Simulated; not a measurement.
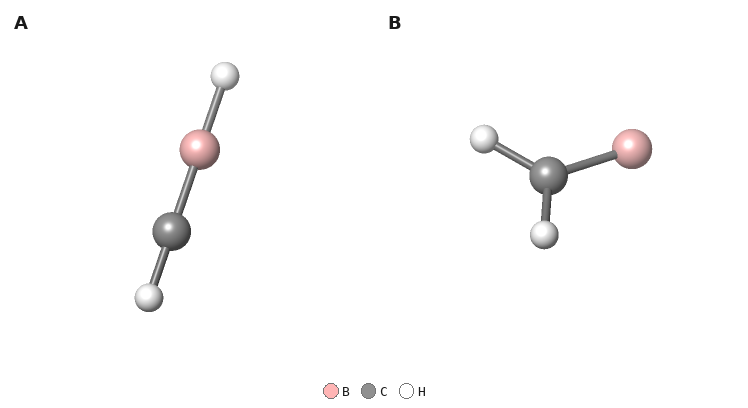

2 stationary structures of one formula. The species has charge −1 and is a spin singlet. Geometries: PBE0-D4/def2-TZVPD. Electronic energies: RHF-CCSD(T) (frozen core)/def2-TZVPPD, without zero-point energy. No frequency run is at hand to confirm each as a minimum.

Which structure is the most stable?

Answer. A is lowest (C∞v); B lies 74.6 kJ/mol above it (C2v).

Give E(B) − E(A) in kJ/mol at these levels too: PBE0-D4/def2-TZVPPD; PBE-D4/def2-TZVPPD; B3LYP-D4/def2-TZVPPD; RHF-CCSD(T) (frozen core)/def2-TZVPPD; ωB97M-V/def2-TZVPPD; r2SCAN-D4/def2-TZVPPD; PBE0-D4/def2-TZVPD.

| level | E(B) − E(A) (kJ/mol) |
| --- | --- |
| PBE0-D4/def2-TZVPPD | +74.1 |
| PBE-D4/def2-TZVPPD | +79.6 |
| B3LYP-D4/def2-TZVPPD | +76.3 |
| RHF-CCSD(T) (frozen core)/def2-TZVPPD | +74.6 |
| ωB97M-V/def2-TZVPPD | +68.8 |
| r2SCAN-D4/def2-TZVPPD | +79.4 |
| PBE0-D4/def2-TZVPD | +74.4 |

Cost: 14 timed runs behind this (inputs of 4 atoms) needed 0.5 to 5.5 s of wall time each (median 1.1 s), on 2 threads of Intel Xeon Platinum 8375C. The hosts were shared, and the program was a development build.
